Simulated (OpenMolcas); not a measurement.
Single-point calculation of SiBrCl3

SiBrCl3, computed with FNO-MP2/pcseg-1, RHF (OpenMolcas 26.06).

The geometry comes from this level: PBE0-D4/def2-TZVP.

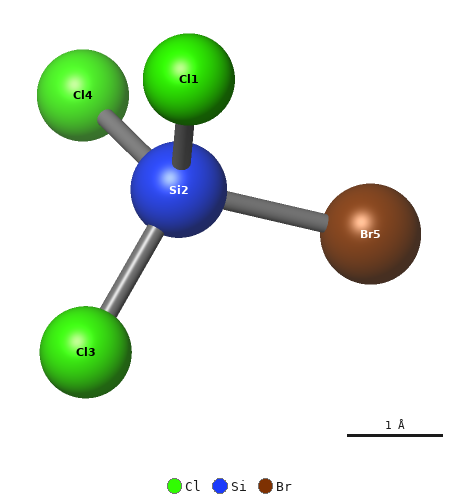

Fig. 1: The structure (ball-and-stick view, seen at a tilt; atoms are numbered from 1 in the order of the input). Bond lengths as drawn: Br–Si 2.19 Å and Cl–Si 2.02 Å.

The input:
```
&GATEWAY
BasLib = $CurrDir
Coord
5
angstrom
Cl      -0.852900      -0.217700       1.821600
Si       0.003400      -0.042600      -0.003200
Cl       1.690500      -1.158200      -0.059200
Cl      -1.285700      -0.709700      -1.412800
Br       0.494400       2.054400      -0.387900
Basis = pcseg-1
Group = NoSym
RICD
&SEWARD
&SCF
PrOrbitals = 0
&MBPT2
FNOMP2 = 0.4
DoMP2
Frozen = 29
```

Run on 1 thread of Arm Neoverse V1, 24 GiB of memory available, shared host.

Launched with:
```bash
export MOLCAS_MEM=1860
pymolcas job.inp > job.log
```

Output:
```
--- Start Module: gateway ---

                                              &GATEWAY

                       available to each process: 1.9 GB of memory, 1 thread

 Basis Set     1 Label: CL.PCSEG-1
 Basis set is read from library:.
 basistype.tbl is not found

 Basis Set     2 Label: SI.PCSEG-1
 Basis set is read from library:.
 basistype.tbl is not found

 Basis Set     3 Label: CL.PCSEG-1
 Basis set is read from library:.
 basistype.tbl is not found

 Basis Set     4 Label: BR.PCSEG-1
 Basis set is read from library:.
 basistype.tbl is not found

++    Symmetry information:
      ---------------------

                    Character Table for C1

                             E
                    a        1  x, y, xy, Rz, z, xz, Ry, yz, Rx, I
--

++    Basis set information:
      ----------------------

      Basis set label: CL.PCSEG-1.........

      Electronic valence basis set:
      ------------------
      Associated Effective Charge  17.000000 au
      Associated Actual Charge     17.000000 au
      Nuclear Model: Point charge

      Shell  nPrim  nBasis  Cartesian Spherical Contaminant
         s      12       4        X
         p       9       3        X
         d       1       1                 X

      Basis set label: SI.PCSEG-1.........

      Electronic valence basis set:
      ------------------
      Associated Effective Charge  14.000000 au
      Associated Actual Charge     14.000000 au
      Nuclear Model: Point charge

      Shell  nPrim  nBasis  Cartesian Spherical Contaminant
         s      12       4        X
         p       9       3        X
         d       1       1                 X

      Basis set label: CL.PCSEG-1.........

      Electronic valence basis set:
      ------------------
      Associated Effective Charge  17.000000 au
      Associated Actual Charge     17.000000 au
      Nuclear Model: Point charge

      Shell  nPrim  nBasis  Cartesian Spherical Contaminant
         s      12       4        X
         p       9       3        X
         d       1       1                 X

      Basis set label: BR.PCSEG-1.........

      Electronic valence basis set:
      ------------------
      Associated Effective Charge  35.000000 au
      Associated Actual Charge     35.000000 au
      Nuclear Model: Point charge

      Shell  nPrim  nBasis  Cartesian Spherical Contaminant
         s      14       5        X
         p      11       4        X
         d       7       2                 X
--

++    Molecular structure info:
      -------------------------

                    ************************************************
                    **** Cartesian Coordinates / bohr, angstrom ****
                    ************************************************

     Center  Label                x              y              z                     x              y              z
        1      CL1             -1.611747      -0.411393       3.442325             -0.852900      -0.217700       1.821600
        2      SI2              0.006425      -0.080502      -0.006047              0.003400      -0.042600      -0.003200
        3      CL3              3.194582      -2.188681      -0.111872              1.690500      -1.158200      -0.059200
        4      CL4             -2.429621      -1.341139      -2.669805             -1.285700      -0.709700      -1.412800
        5      BR5              0.934281       3.882253      -0.733025              0.494400       2.054400      -0.387900

                    ***************************************
                    *    InterNuclear Distances / bohr    *
                    ***************************************

               1 CL1           2 SI2           3 CL3           4 CL4           5 BR5
    1 CL1      0.000000
    2 SI2      3.823512        0.000000
    3 CL3      6.236335        3.823606        0.000000
    4 CL4      6.236303        3.823497        6.236426        0.000000
    5 BR5      6.507781        4.134349        6.507767        6.507747        0.000000

                    *******************************************
                    *    InterNuclear Distances / angstrom    *
                    *******************************************

               1 CL1           2 SI2           3 CL3           4 CL4           5 BR5
    1 CL1      0.000000
    2 SI2      2.023315        0.000000
    3 CL3      3.300126        2.023365        0.000000
    4 CL4      3.300110        2.023308        3.300174        0.000000
    5 BR5      3.443769        2.187803        3.443762        3.443752        0.000000
--

            Nuclear Potential Energy            718.56852616 au

--- Stop Module: gateway /rc=_RC_ALL_IS_WELL_ ---

--- Start Module: seward ---

                                              &SEWARD

                       available to each process: 1.9 GB of memory, 1 thread

               SEWARD will generate:
                  Multipole Moment integrals up to order  2
                  Kinetic Energy integrals
                  Nuclear Attraction integrals (point charge)
                  One-Electron Hamiltonian integrals
                  Velocity integrals
                  Orbital angular momentum around (  0.2092   0.7852  -0.1649 )
                  Velocity quadrupole around (  0.2092   0.7852  -0.1649 )
                  RI decomposed two-electron repulsion integrals stored Cholesky style
                   - acCD auxiliary basis
                   - CD Threshold:   1.00E-04

                   Integrals are discarded if absolute value <: 1.00E-14
                   Integral cutoff threshold is set to       <: 1.00E-16

            Nuclear Potential Energy            718.56852616 au

      Basis set specifications :
      Symmetry species         a
      Basis functions           99

--- Stop Module: seward /rc=_RC_ALL_IS_WELL_ ---
--- Module seward spent 1 second ---

--- Start Module: scf ---

                                                &SCF

                       available to each process: 1.9 GB of memory, 1 thread

++    Input section:
      --------------

      Header of the integral files:

      Cartesian coordinates in angstrom:
      -----------------------------------------------------
      No.  Label        X            Y            Z
      -----------------------------------------------------
       1   CL1       -0.85290000  -0.21770000   1.82160000
       2   SI2        0.00340000  -0.04260000  -0.00320000
       3   CL3        1.69050000  -1.15820000  -0.05920000
       4   CL4       -1.28570000  -0.70970000  -1.41280000
       5   BR5        0.49440000   2.05440000  -0.38790000
      -----------------------------------------------------
      Nuclear repulsion energy =  718.56852616
--

++    Orbital specifications:
      -----------------------

      Symmetry species               1
                                     a
      Frozen orbitals                0
      Occupied orbitals             50
      Secondary orbitals            49
      Deleted orbitals               0
      Total number of orbitals      99
      Number of basis functions     99
--

      Molecular charge                           0.000

++    Optimization specifications:
      ----------------------------

      SCF Algorithm: LK-RI/DF
      LK screening threshold:                     4.50E-02
      Local-Exchange (LK) algorithm.
       - the density matrix is decomposed
      The actual AO density is used
      Number of density matrices in core                 5
      Maximum number of NDDO SCF iterations            400
      Maximum number of HF SCF iterations              400
      Threshold for SCF energy change             1.00E-09
      Threshold for density matrix                1.00E-04
      Threshold for Fock matrix                   1.50E-04
      Threshold for linear dependence             1.00E-09
      Threshold at which DIIS is turned on        1.50E-01
      Maximum depth in the DIIS procedure                5
      Maximum depth in the BFGS Hessian update          30
      Threshold at which QNR/C2DIIS is turned on  7.50E-02
      Threshold for Norm(delta) (QNR/C2DIIS)      1.00E-03
      All orbitals punched on: SCFORB
--

      Input vectors read from INPORB
      Orbital file label: *Guess orbitals

++ Convergence information
                                   SCF        iterations: Energy and convergence statistics

Iter     Tot. SCF        One-elec.       Two-elec.     Energy      Max Dij or  Max Fij      DNorm      TNorm      AccCon     Time
         Energy          Energy          Energy        Change      Delta Norm                                                in Sec.

 The total and one-electron energies are shifted by a value of      4000. a.u.

   1  -239.129977643 -3315.275041364  2357.576537560   0.00E+00    3.15E-01*   3.10E-01*    1.80E+01   4.52E+02   None         0.
   2  -239.445180151 -3325.616197455  2367.602491142  -3.15E-01*   2.23E-01*   1.16E-01*    1.81E+01   4.53E+02   EDIIS        0.
   3  -239.537278768 -3319.295371744  2361.189566816  -9.21E-02*   7.37E-02*   4.23E-02*    1.80E+01   4.53E+02   EDIIS        0.
   4  -239.584072044 -3322.341968663  2364.189370458  -4.68E-02*   8.11E-03*   1.44E-02*    1.80E+01   4.53E+02   c2DIIS       0.
   5  -239.590629547 -3321.554725193  2363.395569485  -6.56E-03*   4.80E-03*   1.18E-03*    1.80E+01   4.53E+02   QNRc2DIIS    0.
   6  -239.590688493 -3321.566107020  2363.406892367  -5.89E-05*   3.32E-03*   4.83E-04*    1.80E+01   4.53E+02   QNRc2DIIS    0.
   7  -239.590697830 -3321.551883745  2363.392659754  -9.34E-06*   6.01E-04    2.97E-04*    1.80E+01   4.53E+02   QNRc2DIIS    0.
   8  -239.590698714 -3321.560542675  2363.401317800  -8.83E-07*   1.48E-04    3.51E-05     1.80E+01   4.53E+02   QNRc2DIIS    0.
   9  -239.590698742 -3321.560045543  2363.400820641  -2.79E-08*   1.50E-05    3.29E-06     1.80E+01   4.53E+02   QNRc2DIIS    0.
  10  -239.590698742 -3321.560683503  2363.401458600  -5.27E-10    3.28E-06    8.55E-07     1.80E+01   4.53E+02   QNRc2DIIS    0.

       Convergence after  10 Iterations
--

 *****************************************************************************************************************************
 *                                             SCF/KS-DFT Program, Final results                                             *
 *                                                       Final Results                                                       *
 *****************************************************************************************************************************

::    Total SCF energy                              -4239.5906987421
      One-electron energy                           -7321.5606835034
      Two-electron energy                            2363.4014586005
      Nuclear repulsion energy                        718.5685261608
      Kinetic energy (interpolated)                  4243.1150041710
      Virial theorem                                    0.9991694061
      Total spin, S(S+1)                                0.0000000000
      Total spin, S                                     0.0000000000
      Max non-diagonal density matrix element           0.0000020553
      Max non-diagonal Fock matrix element              0.0000000272

      No orbitals printed

++    Molecular charges:
      ------------------

      Mulliken charges per centre
      ---------------------------

                CL1     SI2     CL3     CL4     BR5
      Total   17.2854 12.7917 17.2854 17.2854 35.3521

      N-E     -0.2854  1.2083 -0.2854 -0.2854 -0.3521

      Total electronic charge=  100.000000

      Total            charge=   -0.000000
--

++    Molecular properties:
      ---------------------

      Charge (e):
                      =   -0.0000
      Dipole Moment (debye):
      Origin of the operator (angstrom)=    0.1107    0.4155   -0.0872
                   X=  8.1146E-02               Y=  3.4815E-01               Z= -6.3926E-02           Total=  3.6316E-01
      Quadrupole Moment (debye*angstrom):
      Origin of the operator (angstrom)=    0.1107    0.4155   -0.0872
                  XX= -7.1766E+01              XY=  3.3218E-01              XZ= -6.0779E-02              YY= -7.0427E+01
                  YZ= -2.5977E-01              ZZ= -7.1795E+01
      In traceless form (debye*angstrom)
                  XX= -6.5470E-01              XY=  4.9826E-01              XZ= -9.1169E-02              YY=  1.3538E+00
                  YZ= -3.8965E-01              ZZ= -6.9906E-01
--

--- Stop Module: scf /rc=_RC_ALL_IS_WELL_ ---
--- Module scf spent 3 seconds ---

--- Start Module: mbpt2 ---

                                               &MBPT2

                       available to each process: 1.9 GB of memory, 1 thread

WARNING!
Default frozen orbitals as non valence orbitals is overwritten by user input.
Default values:  31

      Cartesian coordinates in angstrom:
      -----------------------------------------------------
      No.  Label        X            Y            Z
      -----------------------------------------------------
       1   CL1       -0.85290000  -0.21770000   1.82160000
       2   SI2        0.00340000  -0.04260000  -0.00320000
       3   CL3        1.69050000  -1.15820000  -0.05920000
       4   CL4       -1.28570000  -0.70970000  -1.41280000
       5   BR5        0.49440000   2.05440000  -0.38790000
      -----------------------------------------------------
      Nuclear repulsion energy =  718.56852616

      Contents of RUNFILE file:
      -------------------------

      Symmetry species                           1
                                                 a
      Number of basis functions                 99
      Frozen occupied orbitals                  29
      Active occupied orbitals                  21
      Active external orbitals                  49
      Deleted external orbitals                  0

      Reference numbers of frozen occupied orbitals according to the original input sequence
      symmetry species 1                        1  2  3  4  5  6  7  8  9 10 11 12 13 14 15 16 17 18 19 20
                                                 21 22 23 24 25 26 27 28 29

      Energies of the active occupied orbitals

      symmetry species 1                    -3.244174     -3.240370     -3.240370     -3.232375     -3.232375
                                            -1.177029     -1.126032     -1.126023     -1.053087     -0.727268
                                            -0.607020     -0.607015     -0.591759     -0.526386     -0.526384
                                            -0.503235     -0.503232     -0.496611     -0.481615     -0.454020
                                            -0.454019

      Energies of the active external orbitals

      symmetry species 1                     0.105662      0.147476      0.147482      0.151465      0.229371
                                             0.265421      0.285819      0.285826      0.421264      0.421273
                                             0.468744      0.480174      0.480175      0.548453      0.548455
                                             0.571657      0.594520      0.594522      0.598922      0.616026
                                             0.621292      0.621293      0.715697      0.715700      0.758441
                                             0.816251      0.816254      0.871645      0.871657      0.895934
                                             0.930420      0.934436      0.934439      0.954480      0.954485
                                             0.957918      0.975556      0.979109      0.979118      1.003989
                                             1.110236      1.110245      1.153896      1.188208      1.188216
                                             1.268666      1.397376      1.501119      1.501144

      ********************************************************************************************************
      *                                               Results                                                *
      ********************************************************************************************************

-------------------------------------------------------
 Start FNO-MP2 section
-------------------------------------------------------

 NOs specified:  40% of the total virtual space
 ------------------------------------------------------
    Symm.     Trace     (Full Dmat)     (Partial Dmat)
 ------------------------------------------------------
       1               0.334972E-01      0.253998E-01
 ------------------------------------------------------
   Sum :               0.334972E-01      0.253998E-01
 ------------------------------------------------------

 Secondary orbitals after selection:  19
 Deleted orbitals after selection:    30

 Energies of the active virtual orbitals

 symmetry species 1                          0.170795      0.262148      0.275550      0.277019      0.518270
                                             0.528420      0.536457      0.589838      0.594804      0.627487
                                             0.632306      0.697007      0.722928      0.730136      0.849488
                                             0.862983      0.901668      0.917975      0.931099

-------------------------------------------------------
 End FNO-MP2 section
-------------------------------------------------------

       SCF energy                           =    -4239.5906987421 a.u.
       Second-order correlation energy      =       -0.3068186123 a.u.
       ( Opposite-Spin contribution         =       -0.1998225354 )
       ( Same-Spin contribution             =       -0.0792989162 )
       ( Truncation error estimate          =       -0.0276971607 )

       Total energy                         =    -4239.8975173544 a.u.

       Reference weight ( Cref**2 )         =        0.88794

::    Total MBPT2 energy                            -4239.8975173544

       Zeroth-order energy (E0)             =    -1876.1892401416 a.u.

       Shanks-type energy S1(E)             =    -4239.8975571910 a.u.

--- Stop Module: mbpt2 /rc=_RC_ALL_IS_WELL_ ---

.##################.
.# Happy landing! #.
.##################.

    Timing: Wall=5.57 User=5.05 System=0.51
```

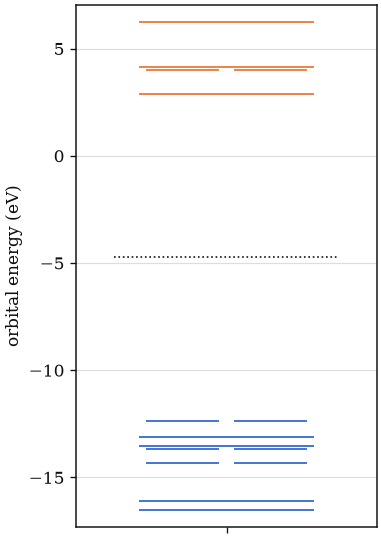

Fig. 2: Orbital energies near the frontier (SCF reference); the dotted line parts filled from empty levels, and levels within 0.02 eV of each other stand side by side. Highest filled −12.35 eV, lowest empty 2.88 eV, 15.23 eV apart.

Summary:

```json
{"quantity": "outcome", "value": "converged"}
{"quantity": "total energy", "value": "−4239.897517 hartree"}
{"quantity": "SCF energy", "value": "−4239.590699 hartree"}
{"quantity": "correlation energy", "value": "−0.306819 hartree"}
{"quantity": "basis functions", "value": "99"}
{"quantity": "HOMO of the SCF reference", "value": "−12.35 eV"}
{"quantity": "LUMO of the SCF reference", "value": "2.88 eV"}
{"quantity": "wall time", "value": "6 s"}
{"quantity": "peak memory", "value": "0.093 GiB"}
```
